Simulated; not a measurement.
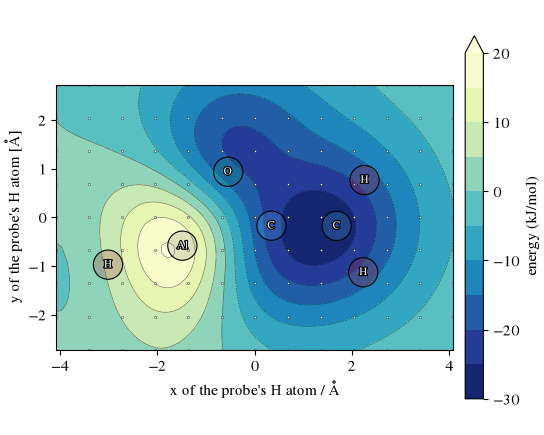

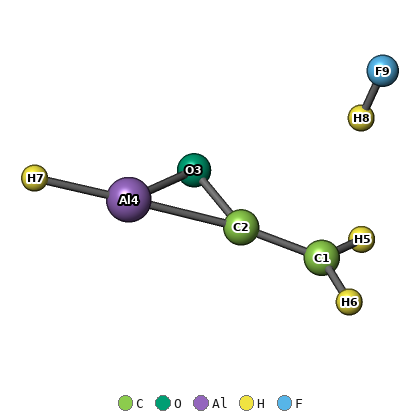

Energy landscape of C₂H₃AlO (SMILES C=[C]1[O][AlH]1) with the probe HF. 
- The probe is moved over a plane parallel to the molecule's main plane, 2.50 Å above it.
- Coordinates scanned: (1) x of the probe's H atom; (2) y of the probe's H atom.
- Nothing is relaxed (molecule and probe rigid, the probe upright with H nearest the plane).
- The scan uses a 13 × 9 grid.
- Energies are in kJ/mol, from molecule and probe far apart, each relaxed in its own basis (no counterpoise correction).
- Computed with RKS PBE-D4/def2-SVPD.

The picture shows filled contours, dots at the grid points, labelled circles for the molecule's atoms, projected on the plane, one colour for all values above the top of the scale. Between grid points the surface is interpolated. The second picture is the structure at the lowest point.

Q: Where are the wells?

A: The lowest grid point is at x of the probe's H atom = 1.36 Å, y of the probe's H atom = 0.00 Å, −29.0 kJ/mol from molecule and probe far apart, each relaxed in its own basis (no counterpoise correction). The highest grid point, x of the probe's H atom = −2.04 Å, y of the probe's H atom = −0.68 Å, lies 48.2 kJ/mol above the lowest. Near the minimum the well is nearly round, with a curvature of about 0.17 eV/Å².

The values on the grid:

| y of the probe's H atom ↓, x of the probe's H atom → | −4.08 | −3.40 | −2.72 | −2.04 | −1.36 | −0.68 | 0.00 | 0.68 | 1.36 | 2.04 | 2.72 | 3.40 | 4.08 |
| --- | --- | --- | --- | --- | --- | --- | --- | --- | --- | --- | --- | --- | --- |
| 2.72 | −0.4 | −1.3 | −3.2 | −6.5 | −10.4 | −13.1 | −13.3 | −11.2 | −8.6 | −6.2 | −4.2 | −2.7 | −1.6 |
| 2.04 | 0.0 | −0.8 | −2.9 | −7.2 | −13.4 | −18.2 | −18.6 | −15.7 | −12.3 | −9.4 | −6.6 | −4.2 | −2.4 |
| 1.36 | 0.4 | 0.5 | −0.5 | −4.4 | −12.2 | −19.6 | −21.5 | −19.6 | −17.3 | −14.2 | −10.1 | −6.3 | −3.5 |
| 0.68 | 0.7 | 2.2 | 4.4 | 4.0 | −3.1 | −13.3 | −20.0 | −23.1 | −23.7 | −20.5 | −14.4 | −8.5 | −4.5 |
| 0.00 | 0.5 | 3.1 | 9.2 | 14.8 | 10.8 | −3.0 | −17.1 | −26.2 | −29.0 | −25.1 | −17.1 | −9.8 | −5.1 |
| −0.68 | −0.1 | 2.7 | 10.3 | 19.2 | 17.3 | 1.9 | −15.1 | −25.3 | −27.8 | −23.7 | −16.1 | −9.3 | −4.8 |
| −1.36 | −0.3 | 1.9 | 8.1 | 15.1 | 13.4 | 1.2 | −11.9 | −19.1 | −20.3 | −17.3 | −12.0 | −7.1 | −3.8 |
| −2.04 | 0.1 | 1.5 | 5.3 | 9.0 | 7.5 | 0.2 | −7.5 | −11.6 | −12.0 | −10.2 | −7.3 | −4.5 | −2.4 |
| −2.72 | 0.7 | 1.5 | 3.4 | 4.8 | 3.8 | 0.2 | −3.7 | −5.8 | −6.1 | −5.2 | −3.8 | −2.4 | −1.3 |

The input of one point:

```yaml
crystal:
  periodic: [false, false, false]
  atoms:
    - { symbol: C, position_ang: [1.684023, -0.177553, -1.1e-05] }
    - { symbol: C, position_ang: [0.344121, -0.173544, 2.0e-05] }
    - { symbol: O, position_ang: [-0.543526, 0.935048, -3.0e-06] }
    - { symbol: Al, position_ang: [-1.484618, -0.583951, -7.0e-06] }
    - { symbol: H, position_ang: [2.256611, 0.763892, -0.000134] }
    - { symbol: H, position_ang: [2.229615, -1.129638, -0.000114] }
    - { symbol: H, position_ang: [-3.012813, -0.97386, 0.000845] }
    - { symbol: H, position_ang: [1.36, 0.0, 2.5] }
    - { symbol: F, position_ang: [1.36, 0.0, 3.432486] }
basis:
  gaussian: { orbitals: def2-SVPD }
hamiltonian:
  xc: pbe
  dispersion: d4
output:
  forces: true
```

Time for the 117 points that were run: 12 min on 1 thread of Arm Neoverse V1, on a shared host.
